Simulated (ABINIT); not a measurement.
Run report: Rb2Re, positron calculation (part 1 of 2)

System: Rb2Re (Fm-3m, 3 atoms in the cell).
Method: Kohn-Sham DFT of a periodic cell, LDA, JTH PAW LDA v2.0, no spin polarisation (ABINIT 10.8.3).

The structure was built on a prototype by a generator; it need not be a known phase. The geometry was changed: volume scaled by 0.96.

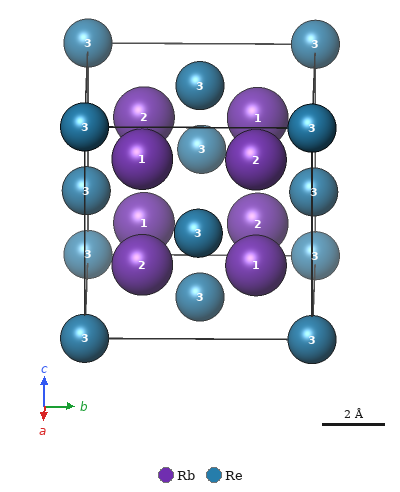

**Figure 1.** The input geometry (spheres-only view of the cell 4 times as large as that of the calculation, set on its symmetry axes, seen at an oblique angle; atoms are numbered from 1 in the order of the input). An atom can appear more than once, as a periodic image.

Input
```
# Datasets
ndtset 2

# Pseudopotentials
pp_dirpath "./"
pseudos "Rb.LDA_PW-JTH.xml, Re.LDA_PW-JTH.xml"

# Structure
acell 3*1.0
rprim
     0.0000000000     7.0305262667     7.0305262667
     7.0305262667     0.0000000000     7.0305262667
     7.0305262667     7.0305262667     0.0000000000
ntypat 2
znucl 37 75
natom 3
typat 1 1 2
chkprim 0
chksymtnons 0
tolsym 1.0e-6
xred
            1/4            1/4            1/4
            3/4            3/4            3/4
            0.0            0.0            0.0

# Plane-wave basis
ecut 19.0
pawecutdg 38.0

# Exchange and correlation
ixc 7

# SCF cycle
nstep 80
npulayit 12

# Output
iomode 3
prteig 0
prtebands 0
prtwf 0

# Dataset 1: electrons
kptopt1 1
ngkpt1 4 4 4
nshiftk1 1
shiftk1 0.0 0.0 0.0
nband1 21
occopt1 6
tsmear1 0.00734986
tolvrs1 1.0e-10
prtden1 1

# Dataset 2: positron in the electrons' density
positron2 1
ixcpositron2 3
getden2 1
kptopt2 0
nkpt2 1
kpt2 0.0 0.0 0.0
nband2 1
occopt2 2
occ2 1.0
posocc2 1.0
toldfe2 1.0e-7
nline2 10
nnsclo2 2
optforces2 0
optstress2 0
prtden2 0
```

Machine: 1 thread of Intel Xeon @ 2.50GHz (Skylake/Cascade Lake), 32 GiB of memory available, shared host.

Launch command:
```bash
abinit run.abi > log 2>&1
```

What the program printed
```
.Version 10.8.3 of ABINIT
 DATASET    1 : space group Fm -3 m (#225); Bravais cF (face-center cubic)
================================================================================
 Values of the parameters that define the memory need for DATASET  1.
     intxc =       0    ionmov =       0      iscf =      17    lmnmax =      18
     lnmax =       6     mgfft =      40  mpssoang =       3    mqgrid =    3001
     natom =       3  nloc_mem =       2    nspden =       1   nspinor =       1
    nsppol =       1      nsym =      48    n1xccc =       1    ntypat =       2
    occopt =       6   xclevel =       1
       mpw =        2786          nfft =       64000          nkpt =           8
 PAW method is used; the additional fine FFT grid is defined by:
   mgfftf=        60    nfftf =    216000
================================================================================
================================================================================

 DATASET    2 : space group Fm -3 m (#225); Bravais cF (face-center cubic)
================================================================================
 Values of the parameters that define the memory need for DATASET  2.
     intxc =       0    ionmov =       0      iscf =      17    lmnmax =      18
     lnmax =       6     mgfft =      40  mpssoang =       3    mqgrid =    3001
     natom =       3  nloc_mem =       2    nspden =       1   nspinor =       1
    nsppol =       1      nsym =      48    n1xccc =       1    ntypat =       2
    occopt =       2   xclevel =       1
       mpw =        1367          nfft =       64000          nkpt =           1
 PAW method is used; the additional fine FFT grid is defined by:
   mgfftf=        60    nfftf =    216000
================================================================================
================================================================================

--------------------------------------------------------------------------------
------------- Echo of variables that govern the present computation ------------
--------------------------------------------------------------------------------
 -outvars: echo values of preprocessed input variables --------
            acell      1.0000000000E+00  1.0000000000E+00  1.0000000000E+00 Bohr
              amu      8.54678000E+01  1.86207000E+02
          chkprim           0
      chksymtnons           0
             ecut      1.90000000E+01 Hartree
           getden1          0
           getden2          1
              ixc           7
      ixcpositron1          1
      ixcpositron2          3
           jdtset        1    2
           kptopt1          1
           kptopt2          0
         kptrlatt        4    0    0      0    4    0      0    0    4
          kptrlen1     3.97706624E+01
          kptrlen2     3.00000000E+01
            natom           3
            nband1         21
            nband2          1
           ndtset           2
            ngfft          40      40      40
          ngfftdg          60      60      60
             nkpt1          8
             nkpt2          1
            nline1          4
            nline2         10
           nnsclo1          0
           nnsclo2          2
         npulayit          12
            nstep          80
             nsym          48
           ntypat           2
           occopt1          6
           occopt2          2
        optforces1          2
        optforces2          0
        optstress1          1
        optstress2          0
        pawecutdg      3.80000000E+01 Hartree
         positron1          0
         positron2          1
           prtden1          1
           prtden2          0
        prtebands           0
           prteig           0
            prtwf           0
            rprim      0.0000000000E+00  7.0305262667E+00  7.0305262667E+00
                       7.0305262667E+00  0.0000000000E+00  7.0305262667E+00
                       7.0305262667E+00  7.0305262667E+00  0.0000000000E+00
           shiftk1     0.00000000E+00  0.00000000E+00  0.00000000E+00
           shiftk2     5.00000000E-01  5.00000000E-01  5.00000000E-01
          spgroup         225
           toldfe1     0.00000000E+00 Hartree
           toldfe2     1.00000000E-07 Hartree
           tolsym      1.00000000E-06
           tolvrs1     1.00000000E-10
           tolvrs2     0.00000000E+00
           tsmear1     7.34986000E-03 Hartree
           tsmear2     1.00000000E-02 Hartree
            typat      1  1  2
           useylm           1
           xangst      1.8601971392E+00  1.8601971392E+00  1.8601971392E+00
                       5.5805914177E+00  5.5805914177E+00  5.5805914177E+00
                       0.0000000000E+00  0.0000000000E+00  0.0000000000E+00
            xcart      3.5152631333E+00  3.5152631333E+00  3.5152631333E+00
                       1.0545789400E+01  1.0545789400E+01  1.0545789400E+01
                       0.0000000000E+00  0.0000000000E+00  0.0000000000E+00
             xred      2.5000000000E-01  2.5000000000E-01  2.5000000000E-01
                       7.5000000000E-01  7.5000000000E-01  7.5000000000E-01
                       0.0000000000E+00  0.0000000000E+00  0.0000000000E+00
            znucl       37.00000   75.00000

================================================================================

 chkinp: Checking input parameters for consistency, jdtset=   1.

 chkinp: Checking input parameters for consistency, jdtset=   2.

================================================================================
== DATASET  1 ==================================================================

--- !DatasetInfo
iteration_state: {dtset: 1, }
dimensions: {natom: 3, nkpt: 8, mband: 21, nsppol: 1, nspinor: 1, nspden: 1, mpw: 2786, }
cutoff_energies: {ecut:  19.0, pawecutdg:  38.0, }
electrons: {nelect:   3.30000000E+01, charge:   0.00000000E+00, occopt:   6.00000000E+00, tsmear:   7.34986000E-03, }
meta: {optdriver: 0, ionmov: 0, optcell: 0, iscf: 17, paral_kgb: 0, }
...

 Exchange-correlation functional for the present dataset will be:
  LDA: Perdew-Wang 92 LSD fit to Ceperley-Alder data - ixc=7
  J.P.Perdew and Y.Wang, PRB 45, 13244 (1992)

 Real(R)+Recip(G) space primitive vectors, cartesian coordinates (Bohr,Bohr^-1):
 R(1)=  0.0000000  7.0305263  7.0305263  G(1)= -0.0711184  0.0711184  0.0711184
 R(2)=  7.0305263  0.0000000  7.0305263  G(2)=  0.0711184 -0.0711184  0.0711184
 R(3)=  7.0305263  7.0305263  0.0000000  G(3)=  0.0711184  0.0711184 -0.0711184
 Unit cell volume ucvol=  6.9501392E+02 bohr^3
 Angles (23,13,12)=  6.00000000E+01  6.00000000E+01  6.00000000E+01 degrees

 Coarse grid specifications (used for wave-functions):

 getcut: wavevector=  0.0000  0.0000  0.0000  ngfft=  40  40  40
         ecut(hartree)=     19.000   => boxcut(ratio)=   2.05029

 Fine grid specifications (used for densities):

 getcut: wavevector=  0.0000  0.0000  0.0000  ngfft=  60  60  60
         ecut(hartree)=     38.000   => boxcut(ratio)=   2.17466

--- Pseudopotential description ------------------------------------------------
- pspini: atom type   1  psp file is ./Rb.LDA_PW-JTH.xml
 Pseudopotential format is: paw10
 basis_size (lnmax)=  5 (lmn_size= 13), orbitals=   0   0   1   1   2
 Spheres core radius: rc_sph= 2.31324876
 Shapefunction is BESSEL type: shapef(r,l)=aa(1,l)*jl(q(1,l)*r)+aa(2,l)*jl(q(2,l)*r)
 Radius for shape functions =  1.75956284
 Compensation charge density is not taken into account in XC energy/potential

- pspini: atom type   2  psp file is ./Re.LDA_PW-JTH.xml
 Pseudopotential format is: paw10
 basis_size (lnmax)=  6 (lmn_size= 18), orbitals=   0   0   1   1   2   2
 Spheres core radius: rc_sph= 2.21457510
 Shapefunction is BESSEL type: shapef(r,l)=aa(1,l)*jl(q(1,l)*r)+aa(2,l)*jl(q(2,l)*r)
 Radius for shape functions =  2.01218764
 Compensation charge density is not taken into account in XC energy/potential

   4.85320325E+03                                ecore*ucvol(ha*bohr**3)
--------------------------------------------------------------------------------

================================================================================

--- !BeginCycle
iteration_state: {dtset: 1, }
solver: {iscf: 17, nstep: 80, nline: 4, wfoptalg: 10, }
tolerances: {tolvrs: 1.00E-10, }
...

     iter   Etot(hartree)      deltaE(h)  residm     nres2
 ETOT  1  -128.95550946451    -1.290E+02 6.666E-01 8.635E+00
 ETOT  2  -129.25472578210    -2.992E-01 2.003E-02 3.632E+00
 ETOT  3  -129.25012070462     4.605E-03 1.221E-03 8.110E-01
 ETOT  4  -129.24928328472     8.374E-04 9.221E-04 2.195E-01
 ETOT  5  -129.24903035335     2.529E-04 6.584E-04 1.786E-02
 ETOT  6  -129.24902249924     7.854E-06 8.086E-04 1.286E-03
 ETOT  7  -129.24902493230    -2.433E-06 2.678E-04 2.365E-04
 ETOT  8  -129.24902569246    -7.602E-07 2.471E-04 2.504E-05
 ETOT  9  -129.24902583158    -1.391E-07 6.991E-05 4.623E-06
 ETOT 10  -129.24902583214    -5.535E-10 6.020E-05 2.993E-07
 ETOT 11  -129.24902583207     6.668E-11 2.019E-05 9.746E-09
 ETOT 12  -129.24902583206     1.106E-11 2.767E-05 1.198E-09
 ETOT 13  -129.24902583206     3.041E-12 1.175E-05 2.592E-10
 ETOT 14  -129.24902583206     1.393E-12 1.586E-05 4.507E-12

 At SCF step   14       nres2   =  4.51E-12 < tolvrs=  1.00E-10 =>converged.

 Cartesian components of stress tensor (hartree/bohr^3)
  sigma(1 1)= -8.21665868E-05  sigma(3 2)=  0.00000000E+00
  sigma(2 2)= -8.21665868E-05  sigma(3 1)=  0.00000000E+00
  sigma(3 3)= -8.21665868E-05  sigma(2 1)=  0.00000000E+00

--- !ResultsGS
iteration_state: {dtset: 1, }
comment   : Summary of ground state results
lattice_vectors:
- [  0.0000000,   7.0305263,   7.0305263, ]
- [  7.0305263,   0.0000000,   7.0305263, ]
- [  7.0305263,   7.0305263,   0.0000000, ]
lattice_lengths: [   9.94267,    9.94267,    9.94267, ]
lattice_angles: [ 60.000,  60.000,  60.000, ] # degrees, (23, 13, 12)
lattice_volume:   6.9501392E+02
convergence: {deltae:  1.393E-12, res2:  4.507E-12, residm:  1.586E-05, diffor: null, }
etotal    :  -1.29249026E+02
entropy   :   0.00000000E+00
fermie    :   4.35266547E-02
cartesian_stress_tensor: # hartree/bohr^3
- [ -8.21665868E-05,   0.00000000E+00,   0.00000000E+00, ]
- [  0.00000000E+00,  -8.21665868E-05,   0.00000000E+00, ]
- [  0.00000000E+00,   0.00000000E+00,  -8.21665868E-05, ]
pressure_GPa:   2.4174E+00
xred      :
- [  2.5000E-01,   2.5000E-01,   2.5000E-01, Rb]
- [  7.5000E-01,   7.5000E-01,   7.5000E-01, Rb]
- [  0.0000E+00,   0.0000E+00,   0.0000E+00, Re]
cartesian_forces: # hartree/bohr
- [ -0.00000000E+00,  -0.00000000E+00,  -0.00000000E+00, ]
- [ -0.00000000E+00,  -0.00000000E+00,  -0.00000000E+00, ]
- [ -0.00000000E+00,  -0.00000000E+00,  -0.00000000E+00, ]
force_length_stats: {min:   0.00000000E+00, max:   0.00000000E+00, mean:   0.00000000E+00, }
...

 Integrated electronic density in atomic spheres:
 ------------------------------------------------
 Atom  Sphere_radius  Integrated_density
    1        2.31325          6.89059262
    2        2.31325          6.89059262
    3        2.21458         12.09937588

================================================================================

 ----iterations are completed or convergence reached----

 Mean square residual over all n,k,spin=   11.365E-08; max=  15.861E-06
 reduced coordinates (array xred) for    3 atoms
       0.250000000000      0.250000000000      0.250000000000
       0.750000000000      0.750000000000      0.750000000000
       0.000000000000      0.000000000000      0.000000000000
 rms dE/dt=  0.0000E+00; max dE/dt=  0.0000E+00; dE/dt below (all hartree)
    1       0.000000000000      0.000000000000      0.000000000000
    2       0.000000000000      0.000000000000      0.000000000000
    3       0.000000000000      0.000000000000      0.000000000000

 cartesian coordinates (angstrom) at end:
    1      1.86019713923431     1.86019713923431     1.86019713923431
    2      5.58059141770294     5.58059141770294     5.58059141770294
    3      0.00000000000000     0.00000000000000     0.00000000000000

 cartesian forces (hartree/bohr) at end:
    1     -0.00000000000000    -0.00000000000000    -0.00000000000000
    2     -0.00000000000000    -0.00000000000000    -0.00000000000000
    3     -0.00000000000000    -0.00000000000000    -0.00000000000000
 frms,max,avg= 0.0000000E+00 0.0000000E+00   0.000E+00  0.000E+00  0.000E+00 h/b
```

Timing: the ABINIT run behind this (3 atoms in its input) took 36 s (wall time) on one thread of Intel Xeon Platinum 8175M (Skylake/Cascade Lake). The machine was shared with other jobs, which can slow a run.
